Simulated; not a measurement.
**UCCSDT/STO-3G run of SeO (Selenium monoxide)**

What is the electronic atomisation energy of SeO (Selenium monoxide) at UCCSDT/STO-3G? 

The calculation is run with an electronic-structure code.

50 further runs of the same task are left out: 17 that didn't finish, 33 set aside as unsound or not needed.

## Step 1: The system as given

SeO: 2 atoms, total charge 0, spin state triplet. SMILES: `O=[Se]`. The shape comes from GFN2-xTB, which is rough for such elements, and wasn't checked as a minimum.

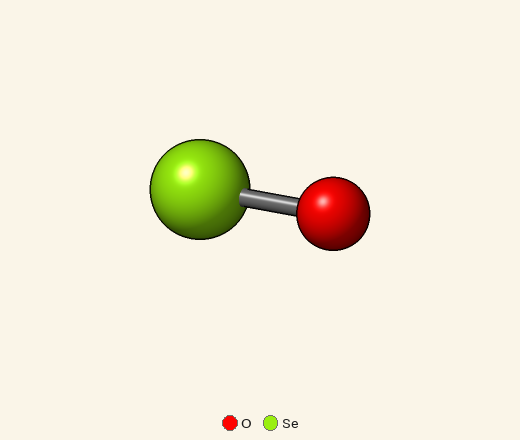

The structure, seen from a chosen angle (oxygen red, selenium green).

## Step 2: A single-point energy at UCCSDT/STO-3G

input.yaml reads:

```yaml
crystal:
  periodic: [false, false, false]
  atoms:
    - symbol: O
      position_ang: [0.000000, 0.000000, 0.000000]
    - symbol: Se
      position_ang: [0.000000, 0.000000, 1.604210]
basis:
  gaussian:
    orbitals: STO-3G
magnetization:
  spin_polarized: true
  initial_magnetization: 2
correlation:
  method: ccsdt
  frozen_orbitals: {O: 1, Se: 9}
accuracy: high
scf:
  omitted_lower_state_checks: [cluster_reference, increment]
```

Run with:

```console
$ dft run input.yaml --threads 1 --pin off --max-ram 2610MiB --events-out events.jsonl --progress --plain --runs-dir runs
```

Output, shortened:

```text
Warning: RAYON_NUM_THREADS=1 ignored (pool sized by the plan → 1); use --threads N
Functional definition: HF
  name "HF"
[...]
301 factors; integrals over basis functions are off by at most 3.3e-8 eV
[...]
mean field -66595.47333491 eV, -2447.3385050247 hartree, gradient 7.5e-9 eV, S^2 2.005819; 0 other end points of the search recorded, 0 dependent functions left out
10 core orbitals not correlated: weight in the atoms' cores, before any rotation towards them, 1.000 or more for the frozen orbitals, at most 0.000 for the correlated occupied ones
reference -66595.47333491 eV, -2447.3385050247 hartree; 12, 10 occupied and 1, 3 virtual orbitals, 301 factors
second order -1.43246362 eV of doubles, -0.00000000 eV of singles
cycle   1  -1.65788246 eV  change   -2.3e-1 eV  update   8.8e-2
[...]
cycle  24  -2.26503700 eV  change   -1.0e-9 eV  update  5.2e-10
Total energy: -66597.73837190 eV, -2447.4217435990 hartree
Checks for a lower state left out: cluster_reference, increment
```

It took 0.56 s on 1 thread of Arm Neoverse V1, shared host.

## Step 3: The O atom, same level

molecule.yaml reads:

```yaml
crystal:
  periodic: [false, false, false]
  atoms:
    - {symbol: O, position_ang: [0.000000, 0.000000, 0.000000]}
basis:
  gaussian:
    orbitals: STO-3G
magnetization:
  spin_polarized: true
  initial_magnetization: 2
correlation:
  method: ccsdt
  frozen_orbitals: {O: 1}
accuracy: high
scf:
  omitted_lower_state_checks: [cluster_reference, increment]
```

Run the same way, it converges to -73.80415 Eh (log not shown).

## Step 4: The Se atom at the same level

molecule.yaml reads:

```yaml
crystal:
  periodic: [false, false, false]
  atoms:
    - {symbol: Se, position_ang: [0.000000, 0.000000, 0.000000]}
basis:
  gaussian: {orbitals: STO-3G}
magnetization: {spin_polarized: true, initial_magnetization: 2}
correlation: {method: ccsdt, frozen_orbitals: {Se: 9}}
accuracy: high
scf: {omitted_lower_state_checks: [cluster_reference, increment]}
```

Run the same way, it converges to -2373.52735 Eh (log not shown).

## Step 5: Results

Level: UCCSDT/STO-3G, 10 core orbitals frozen.

| quantity | value |
| --- | --- |
| molecule: total energy | -2447.42174 Eh |
| molecule: correlation energy (10 core orbitals frozen) | -83.2 mEh |
| molecule: ⟨S²⟩ of the reference determinant | 2.006 |
| molecule: T1 diagnostic | 0.051 |
| O atom: total energy | -73.80415 Eh |
| O atom: correlation energy (1 core orbital frozen) | 0.0 mEh |
| O atom: ⟨S²⟩ of the reference determinant | 2.000 |
| O atom: T1 diagnostic | 0.000 |
| Se atom: total energy | -2373.52735 Eh |
| Se atom: correlation energy (9 core orbitals frozen) | 0.0 mEh |
| Se atom: ⟨S²⟩ of the reference determinant | 2.000 |
| Se atom: T1 diagnostic | 0.000 |
| electronic atomisation energy | 2.456 eV |

Taking the molecule apart into free atoms costs 2.46 eV (237 kJ/mol), before zero-point energy and without spin-orbit coupling. In a minimal basis such a difference can be off by several eV, whatever the method. The T1 diagnostic (molecule) of 0.051 is above the customary mark for such species, so a single reference may not serve.
